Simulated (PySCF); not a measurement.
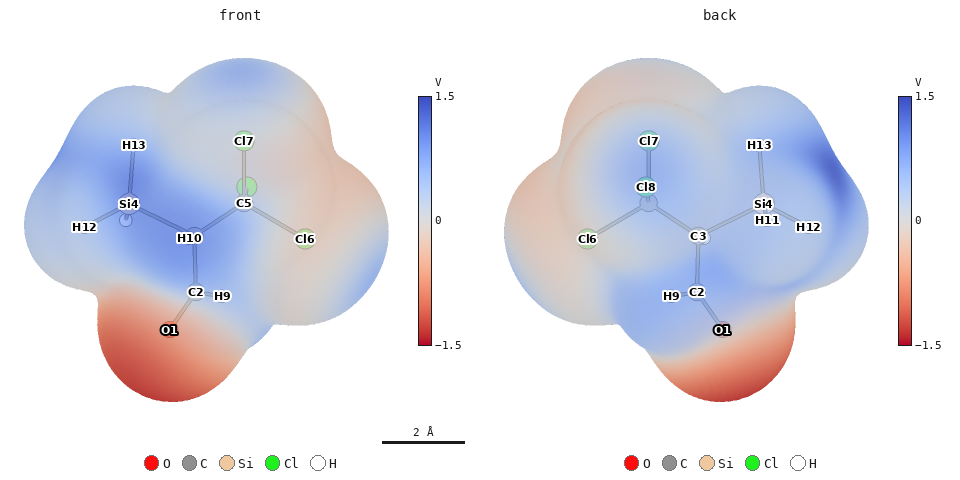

C₃H₅Cl₃OSi (SMILES O=C[C@H]([SiH3])C(Cl)(Cl)Cl). The molecular electrostatic potential painted on the density surface at 0.001 e/bohr³, seen from the front and from behind; red is negative and blue positive.

Geometry: GFN2-xTB.

Level of theory: PBE0/pcSseg-1, SCF density, gas phase, non-relativistic (PySCF).

```xyz
13

O    -2.1073   -1.2241    0.8509
C    -1.0031   -1.1709    0.3850
C    -0.0909   -0.0042    0.5213
Si   -0.7017    1.2392   -0.8459
C     1.3579   -0.3506    0.3548
Cl    1.8310   -1.7287    1.4016
Cl    2.3918    1.0291    0.7879
Cl    1.7032   -0.7924   -1.3298
H    -0.6036   -1.9867   -0.2458
H    -0.2439    0.4615    1.4961
H    -1.0109    0.4811   -2.0535
H    -1.8990    1.8476   -0.2764
H     0.3719    2.1995   -1.0639
```

### Where is the surface potential most negative and most positive?

The most negative region (about −1.3 V, or −30 kcal/mol for a unit charge) lies over O1, the most positive (about +1.2 V, or +28 kcal/mol for a unit charge) over Si4. Cl6 shows a σ-hole: about +0.6 V, or +14 kcal/mol for a unit charge at the tip opposite its bond, against about −0.1 V on its flanks. Cl7 shows a σ-hole: about +0.7 V, or +16 kcal/mol for a unit charge at the tip opposite its bond, against about 0.0 V on its flanks. Cl8 shows a σ-hole: about +0.7 V, or +16 kcal/mol for a unit charge at the tip opposite its bond, against about +0.1 V on its flanks. O1 is a likely acceptor of a hydrogen bond.

Run time: the PBE0/pcSseg-1 NMR shielding run behind this (13 atoms in its input) took 70 s of wall time on one thread of Arm Neoverse N1, with a peak memory of 0.9 GiB. The host was shared with other jobs, which can slow a run.
